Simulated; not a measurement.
# Structure of BiSb

BiSb (space group Fm3̄m, No. 225); a = 6.395 Å. Cell and atoms were relaxed with PBE.

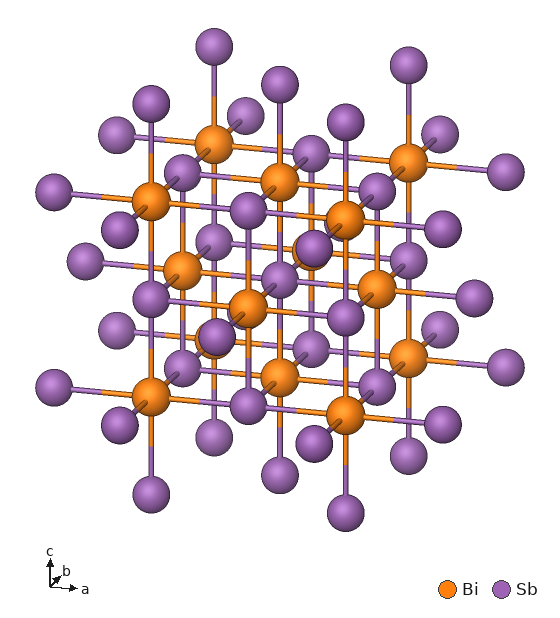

Atoms beyond the cell are drawn where they complete the neighbours of those inside.

Each Bi has six Sb neighbours, 3.20 Å away, at the corners of a regular octahedron. The BiSb₆ octahedra share edges and corners with one another. Each Sb is bound to six Bi. The bonds link all atoms into one three-dimensional net.

With 4 formula units in a cell of 261.6 Å³ the density is 8.40 g/cm³. This arrangement was built for the calculation; it isn't taken from a measured crystal.

The run (cell relaxation, PBE, BiSb, 2 atoms, k-mesh 10×10×10, cutoff 420 eV) took 4.9 s on 4 threads of Arm Neoverse V2, shared host.
